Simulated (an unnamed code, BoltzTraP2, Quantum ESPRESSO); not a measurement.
# SnO2 (invented, CdI2 type): band edges in two programs

How far can the band-edge numbers of SnO2 (invented, CdI2 type) be trusted? Compute them twice, with different programs.

Method: DFT LDA, scalar-relativistic, plane waves, PseudoDojo norm-conserving pseudopotentials, in Quantum ESPRESSO 7.5 and the unnamed code.

## 1. The structure

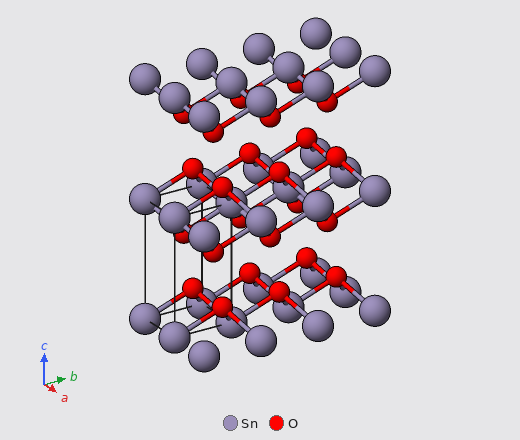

The cell as given, slightly off an axis (tin purple, oxygen red). 2×3×2 cells are drawn. Bonds to atoms that aren't drawn are left out. Some periodic images of atoms are drawn too.

As a file:

```cif
data_structure
_symmetry_space_group_name_H-M 'P-3m1'
_symmetry_Int_Tables_number 164
_cell_length_a 3.1810
_cell_length_b 3.1810
_cell_length_c 4.4516
_cell_angle_alpha 90.000
_cell_angle_beta 90.000
_cell_angle_gamma 120.000
_cell_volume 39.01
loop_
_atom_site_label
_atom_site_type_symbol
_atom_site_symmetry_multiplicity
_atom_site_Wyckoff_symbol
_atom_site_fract_x
_atom_site_fract_y
_atom_site_fract_z
_atom_site_occupancy
Sn1 Sn 1 a 0.00000 0.00000 0.00000 1
O1 O 2 d 0.33333 0.66667 0.22183 1
```

## 2. Ground state, Quantum ESPRESSO

The self-consistent density of the unstrained cell, on which its band runs build.

scf.in

```
 &control
    calculation='scf',
    prefix='x',
    outdir='./tmp',
    pseudo_dir='./pseudo',
    tprnfor=.true.,
    tstress=.true.,
 /
 &system
    ibrav=0,
    nat=3,
    ntyp=2,
    ecutwfc=84.0,
    occupations='fixed',
    nbnd=15,
 /
 &electrons
    conv_thr=1.0d-12,
    mixing_beta=0.7,
    electron_maxstep=100,
 /
ATOMIC_SPECIES
 Sn    118.7100  Sn.upf
 O      15.9990  O.upf
CELL_PARAMETERS angstrom
     3.180976708    0.000000000    0.000000000
    -1.590488354    2.754806638    0.000000000
     0.000000000    0.000000000    4.451571039
ATOMIC_POSITIONS crystal
 Sn     0.000000000   0.000000000   0.000000000
 O      0.333333333   0.666666667   0.221832380
 O      0.666666667   0.333333333   0.778167620
K_POINTS automatic
 9 9 4 0 0 0
```

Launch:

```sh
$ OMP_NUM_THREADS=1 mpirun -n 4 pw.x -nk 4 -in scf.in > scf.out
```

The log of the run:

```text
Program PWSCF v.7.5

     This program is part of the open-source Quantum ESPRESSO suite
     for quantum simulation of materials; please cite
         "P. Giannozzi et al., J. Phys.:Condens. Matter 21 395502 (2009);
         "P. Giannozzi et al., J. Phys.:Condens. Matter 29 465901 (2017);
         "P. Giannozzi et al., J. Chem. Phys. 152 154105 (2020);
     in publications or presentations arising from this work. More details at

     Message from routine setup:
     using ibrav=0 with symmetry is DISCOURAGED, use correct ibrav instead

     G-vector sticks info
     --------------------
     sticks:   dense  smooth     PW     G-vecs:    dense   smooth      PW
     Sum         847     847    253                27403    27403    4467

     Using Slab Decomposition

     bravais-lattice index     =            0
     lattice parameter (alat)  =       6.0112  a.u.
     unit-cell volume          =     263.2458 (a.u.)^3
     number of atoms/cell      =            3
     number of atomic types    =            2
     number of electrons       =        26.00
     number of Kohn-Sham states=           15
     kinetic-energy cutoff     =      84.0000  Ry
     charge density cutoff     =     336.0000  Ry
     scf convergence threshold =      1.0E-12
     mixing beta               =       0.7000
     number of iterations used =            8  plain     mixing
     Exchange-correlation= SLA  PW   NOGX NOGC
                           (   1   4   0   0   0   0   0)

     celldm(1)=   6.011175  celldm(2)=   0.000000  celldm(3)=   0.000000
     celldm(4)=   0.000000  celldm(5)=   0.000000  celldm(6)=   0.000000

     crystal axes: (cart. coord. in units of alat)
               a(1) = (   1.000000   0.000000   0.000000 )
               a(2) = (  -0.500000   0.866025   0.000000 )
               a(3) = (   0.000000   0.000000   1.399435 )

     reciprocal axes: (cart. coord. in units 2 pi/alat)
               b(1) = (  1.000000  0.577350 -0.000000 )
               b(2) = (  0.000000  1.154701  0.000000 )
               b(3) = (  0.000000 -0.000000  0.714574 )

     PseudoPot. # 1 for Sn read from file:
     ./pseudo/Sn.upf
     Pseudo is Norm-conserving + core correction, Zval = 14.0
     Using radial grid of 1608 points,  6 beta functions with:
                l(1) =   0
                l(2) =   0
                l(3) =   1
                l(4) =   1
                l(5) =   2
                l(6) =   2

     PseudoPot. # 2 for O  read from file:
     ./pseudo/O.upf
     Pseudo is Norm-conserving + core correction, Zval =  6.0
     Using radial grid of  926 points,  5 beta functions with:
                l(1) =   0
                l(2) =   0
                l(3) =   1
                l(4) =   1
                l(5) =   2

     atomic species   valence    mass     pseudopotential
     Sn               14.00   118.71000     Sn( 1.00)
     O                 6.00    15.99900     O ( 1.00)

     12 Sym. Ops., with inversion, found

   Cartesian axes

     site n.     atom                  positions (alat units)
         1        Sn     tau(   1) = (   0.0000000   0.0000000   0.0000000  )
         2        O      tau(   2) = (  -0.0000000   0.5773503   0.3104401  )
         3        O      tau(   3) = (   0.5000000   0.2886751   1.0889952  )

     number of k points=    43
                       cart. coord. in units 2pi/alat
        k(    1) = (   0.0000000   0.0000000   0.0000000), wk =   0.0061728
        k(    2) = (   0.0000000   0.0000000   0.1786435), wk =   0.0123457
        k(    3) = (   0.0000000   0.0000000  -0.3572870), wk =   0.0061728
        k(    4) = (   0.0000000   0.1283001   0.0000000), wk =   0.0370370
        k(    5) = (   0.0000000   0.1283001   0.1786435), wk =   0.0370370
        k(    6) = (   0.0000000   0.1283001  -0.3572870), wk =   0.0370370
        k(    7) = (   0.0000000   0.2566001   0.0000000), wk =   0.0370370
        k(    8) = (   0.0000000   0.2566001   0.1786435), wk =   0.0370370
        k(    9) = (   0.0000000   0.2566001  -0.3572870), wk =   0.0370370
        k(   10) = (   0.0000000   0.3849002   0.0000000), wk =   0.0370370
        k(   11) = (   0.0000000   0.3849002   0.1786435), wk =   0.0370370
        k(   12) = (   0.0000000   0.3849002  -0.3572870), wk =   0.0370370
        k(   13) = (   0.0000000   0.5132002   0.0000000), wk =   0.0370370
        k(   14) = (   0.0000000   0.5132002   0.1786435), wk =   0.0370370
        k(   15) = (   0.0000000   0.5132002  -0.3572870), wk =   0.0370370
        k(   16) = (   0.1111111   0.1924501   0.0000000), wk =   0.0370370
[...]
k(   36) = (   0.3333333   0.5773503  -0.3572870), wk =   0.0123457
        k(   37) = (   0.0000000   0.1283001  -0.1786435), wk =   0.0370370
        k(   38) = (   0.0000000   0.2566001  -0.1786435), wk =   0.0370370
        k(   39) = (   0.0000000   0.3849002  -0.1786435), wk =   0.0370370
        k(   40) = (   0.0000000   0.5132002  -0.1786435), wk =   0.0370370
        k(   41) = (  -0.1111111   0.3207501  -0.1786435), wk =   0.0740741
        k(   42) = (  -0.1111111   0.4490502  -0.1786435), wk =   0.0740741
        k(   43) = (  -0.2222222   0.5132002  -0.1786435), wk =   0.0740741

     Dense  grid:    27403 G-vectors     FFT dimensions: (  36,  36,  50)

     Initial potential from superposition of free atoms

     starting charge      25.9988, renormalised to      26.0000
     Starting wfcs are   17 randomized atomic wfcs

     per-process dynamical memory:    27.7 Mb

     Self-consistent Calculation

     iteration #  1     ecut=    84.00 Ry     beta= 0.70
     Davidson diagonalization with overlap
     ethr =  1.00E-02,  avg # of iterations =  2.0

     total energy              =    -222.83772030 Ry
     estimated scf accuracy    <       0.75236259 Ry

     iteration #  2     ecut=    84.00 Ry     beta= 0.70
     Davidson diagonalization with overlap
     ethr =  2.89E-03,  avg # of iterations =  2.5

     total energy              =    -223.04638173 Ry
     estimated scf accuracy    <       0.82050946 Ry

     iteration #  3     ecut=    84.00 Ry     beta= 0.70
     Davidson diagonalization with overlap
     ethr =  2.89E-03,  avg # of iterations =  2.0

     total energy              =    -223.19411079 Ry
     estimated scf accuracy    <       0.00375941 Ry

     iteration #  4     ecut=    84.00 Ry     beta= 0.70
     Davidson diagonalization with overlap
     ethr =  1.45E-05,  avg # of iterations =  4.7

     total energy              =    -223.19648232 Ry
     estimated scf accuracy    <       0.00405267 Ry

     iteration #  5     ecut=    84.00 Ry     beta= 0.70
[...]
End of self-consistent calculation

          k = 0.0000 0.0000 0.0000 (  3403 PWs)   bands (ev):

   -12.4662 -12.2310 -12.2310 -11.9440 -11.9440 -10.5262  -8.3732   3.5184
     6.1192   6.1192   6.5284   6.5284   7.5510   9.4733  13.4050

          k = 0.0000 0.0000 0.1786 (  3463 PWs)   bands (ev):

   -12.4617 -12.2309 -12.2309 -11.9445 -11.9445 -10.4370  -8.5095   3.8066
     6.0786   6.0786   6.5857   6.5857   6.6570  10.3840  13.3309

          k = 0.0000 0.0000-0.3573 (  3432 PWs)   bands (ev):

   -12.4573 -12.2308 -12.2308 -11.9450 -11.9450 -10.3341  -8.6588   4.2302
     5.8734   6.0458   6.0458   6.6354   6.6354  11.1406  13.1409

          k = 0.0000 0.1283 0.0000 (  3407 PWs)   bands (ev):

   -12.4166 -12.3175 -12.1982 -11.9800 -11.9471 -10.4405  -8.1677   3.3985
     5.3012   5.7253   6.2733   6.7421   7.6060  10.2716  13.9182

          k = 0.0000 0.1283 0.1786 (  3422 PWs)   bands (ev):

   -12.4158 -12.3171 -12.1983 -11.9815 -11.9476 -10.3497  -8.2988   3.5292
     5.5750   5.8022   5.9467   6.6633   7.1937  10.8988  13.7836

          k = 0.0000 0.1283-0.3573 (  3410 PWs)   bands (ev):

   -12.4112 -12.3196 -12.1981 -11.9827 -11.9482 -10.2529  -8.4358   3.7530
     5.3622   5.7723   6.1396   6.7126   6.7489  11.5053  13.5121

          k = 0.0000 0.2566 0.0000 (  3411 PWs)   bands (ev):

   -12.6387 -12.2033 -12.1232 -12.0274 -11.9454 -10.1608  -7.7129   2.7207
     4.3995   5.0972   5.7013   6.9350   7.5835  11.6774  14.8920

          k = 0.0000 0.2566 0.1786 (  3422 PWs)   bands (ev):

   -12.6461 -12.2011 -12.1237 -12.0293 -11.9457 -10.0672  -7.8323   2.6126
     4.7778   5.1968   5.5782   6.8113   7.3380  11.9005  14.7063

          k = 0.0000 0.2566-0.3573 (  3434 PWs)   bands (ev):

   -12.6468 -12.2013 -12.1237 -12.0301 -11.9463  -9.9912  -7.9320   2.6924
     4.3363   5.2255   6.3934   6.7864   6.8143  12.2418  14.1786

          k = 0.0000 0.3849 0.0000 (  3415 PWs)   bands (ev):

   -12.9177 -12.1175 -12.0729 -11.9872 -11.9057  -9.7088  -7.3072   1.6625
     3.7820   4.5311   5.5436   7.0362   7.4225  12.7261  15.0511

          k = 0.0000 0.3849 0.1786 (  3424 PWs)   bands (ev):

   -12.9258 -12.1183 -12.0738 -11.9864 -11.9058  -9.6245  -7.3975   1.5702
     3.7731   4.6297   5.7832   6.8974   7.2805  12.6041  15.1590

          k = 0.0000 0.3849-0.3573 (  3436 PWs)   bands (ev):

   -12.9280 -12.1202 -12.0744 -11.9841 -11.9060  -9.5772  -7.4426   1.6103
     3.3524   4.6945   6.5150   6.8134   6.9474  12.7726  14.4739

          k = 0.0000 0.5132 0.0000 (  3436 PWs)   bands (ev):

   -13.0823 -12.1324 -12.0651 -11.9034 -11.8530  -9.3001  -7.1369   0.9953
     3.3252   4.1996   5.6979   7.0783   7.2174  13.0341  15.1075

          k = 0.0000 0.5132 0.1786 (  3422 PWs)   bands (ev):

   -13.0886 -12.1340 -12.0662 -11.9006 -11.8530  -9.2456  -7.1738   0.9485
     3.0873   4.2899   6.0018   6.9423   7.2339  12.8926  14.9589

          k = 0.0000 0.5132-0.3573 (  3424 PWs)   bands (ev):

   -13.0926 -12.1358 -12.0671 -11.8971 -11.8531  -9.2134  -7.1820   0.9518
     2.7373   4.3754   6.5135   6.8192   7.0949  12.9378  14.5082

          k = 0.1111 0.1925 0.0000 (  3407 PWs)   bands (ev):

   -12.5084 -12.3397 -12.1091 -12.0163 -11.9508 -10.2454  -7.8448   2.9890
     4.8106   4.8119   6.4454   6.4710   7.6067  11.3225  14.7529

          k = 0.1111 0.1925 0.1786 (  3422 PWs)   bands (ev):

[...]
k = 0.1111 0.1925-0.3573 (  3436 PWs)   bands (ev):

[...]
k = 0.1111 0.3208 0.0000 (  3414 PWs)   bands (ev):

[...]
k = 0.1111 0.3208 0.1786 (  3422 PWs)   bands (ev):

[...]
k = 0.1111 0.3208-0.3573 (  3432 PWs)   bands (ev):

[...]
k = 0.1111 0.4491 0.0000 (  3424 PWs)   bands (ev):

[...]
k = 0.1111 0.4491 0.1786 (  3419 PWs)   bands (ev):

[...]
k = 0.1111 0.4491-0.3573 (  3418 PWs)   bands (ev):

[...]
k = 0.1111 0.5774 0.0000 (  3432 PWs)   bands (ev):

[...]
k = 0.1111 0.5774 0.1786 (  3429 PWs)   bands (ev):

[...]
k = 0.1111 0.5774-0.3573 (  3412 PWs)   bands (ev):

[...]
k = 0.2222 0.3849 0.0000 (  3429 PWs)   bands (ev):

[...]
k = 0.2222 0.3849 0.1786 (  3409 PWs)   bands (ev):

[...]
k = 0.2222 0.3849-0.3573 (  3416 PWs)   bands (ev):

[...]
k = 0.2222 0.5132 0.0000 (  3437 PWs)   bands (ev):

[...]
k = 0.2222 0.5132 0.1786 (  3416 PWs)   bands (ev):

[...]
k = 0.2222 0.5132-0.3573 (  3412 PWs)   bands (ev):

[...]
k = 0.3333 0.5774 0.0000 (  3411 PWs)   bands (ev):

[...]
k = 0.3333 0.5774 0.1786 (  3429 PWs)   bands (ev):

[...]
k = 0.3333 0.5774-0.3573 (  3408 PWs)   bands (ev):

   -12.6972 -12.6972 -11.9997 -11.9997 -11.9127  -7.8627  -7.8627   0.7843
     3.3856   3.3856   4.3280   7.5277   7.5277  13.9479  16.4007

          k = 0.0000 0.1283-0.1786 (  3422 PWs)   bands (ev):

   -12.4119 -12.3201 -12.1980 -11.9812 -11.9477 -10.3550  -8.2938   3.5937
     5.1981   5.7009   6.4154   6.7860   7.0310  10.8953  13.7661

          k = 0.0000 0.2566-0.1786 (  3422 PWs)   bands (ev):

   -12.6395 -12.2036 -12.1232 -12.0283 -11.9459 -10.0921  -7.8054   2.8056
     4.1026   5.1224   6.1333   6.9136   7.2892  11.9688  14.4464

          k = 0.0000 0.3849-0.1786 (  3424 PWs)   bands (ev):

   -12.9199 -12.1195 -12.0734 -11.9849 -11.9060  -9.6649  -7.3485   1.6965
     3.3696   4.5890   6.0110   6.9589   7.3720  12.8812  14.4207

          k = 0.0000 0.5132-0.1786 (  3422 PWs)   bands (ev):

   -13.0863 -12.1343 -12.0660 -11.8999 -11.8531  -9.2691  -7.1438   0.9850
     2.9606   4.2772   6.0381   6.9624   7.3087  13.0597  14.5722

          k =-0.1111 0.3208-0.1786 (  3422 PWs)   bands (ev):

   -12.7658 -12.2596 -12.0621 -12.0127 -11.9190  -9.7593  -7.5176   2.0903
     3.6175   4.8087   6.0471   6.6270   7.4464  12.6566  14.9312

          k =-0.1111 0.4491-0.1786 (  3419 PWs)   bands (ev):

   -12.9732 -12.1979 -12.0980 -11.9529 -11.8719  -9.2506  -7.2458   1.2047
     3.1299   4.2900   5.8621   6.7822   7.4310  13.2417  14.9093

          k =-0.2222 0.5132-0.1786 (  3416 PWs)   bands (ev):

   -12.8914 -12.4335 -12.0615 -11.9612 -11.8909  -8.5698  -7.4035   0.8096
     3.2593   3.8765   5.1629   6.8991   7.3926  13.6727  16.0986

     highest occupied, lowest unoccupied level (ev):     7.6067    9.4733

!    total energy              =    -223.19683641 Ry
     estimated scf accuracy    <          7.8E-13 Ry

     The total energy is the sum of the following terms:
     one-electron contribution =     -81.26131733 Ry
     hartree contribution      =      59.07748021 Ry
     xc contribution           =     -60.09414785 Ry
     ewald contribution        =    -140.91885145 Ry

     convergence has been achieved in  12 iterations

     Forces acting on atoms (cartesian axes, Ry/au):

     atom    1 type  1   force =     0.00000000    0.00000000    0.00000000
     atom    2 type  2   force =     0.00000000   -0.00000000    0.00000126
     atom    3 type  2   force =    -0.00000000    0.00000000   -0.00000126

     Total force =     0.000002     Total SCF correction =     0.000001
     SCF correction compared to forces is large: reduce conv_thr to get better values

     Computing stress (Cartesian axis) and pressure

          total   stress  (Ry/bohr**3)                   (kbar)     P=       -0.40
  -0.00000259   0.00000000   0.00000000           -0.38        0.00        0.00
   0.00000000  -0.00000259   0.00000000            0.00       -0.38        0.00
   0.00000000   0.00000000  -0.00000294            0.00        0.00       -0.43

     Writing all to output data dir ./tmp/x.save/ :
     XML data file, charge density, pseudopotentials, collected wavefunctions

   JOB DONE.
```

Wall time 11 s (4 MPI ranks of Arm Neoverse V1, shared host); peak memory 0.08 GiB.

A gap read on the k-mesh alone can miss the band edges.

This step gave:

- free energy: -3036.7477 eV
- energy per atom: -1012.2492 eV
- volume per atom: 13.00 Å³
- pressure: -0.03967 GPa
- gap on the ground-state mesh: 1.867 eV

At this level the gap is 1.87 eV on the k-mesh of the self-consistent run, which can miss the band edges.

[end of part 1 of 4]

[Launcher and loader lines and one remark on files are left out of these logs.]

[Logs are printed without paths, hosts, clocks, repeated set-up lines and the standing remarks that a program may print on its own settings, such as how far it seeks lower states.]

[Hosts, paths, dates, database ids (printed as entryN), source tags and the programs' standing remarks are cut or masked in the printed files.]
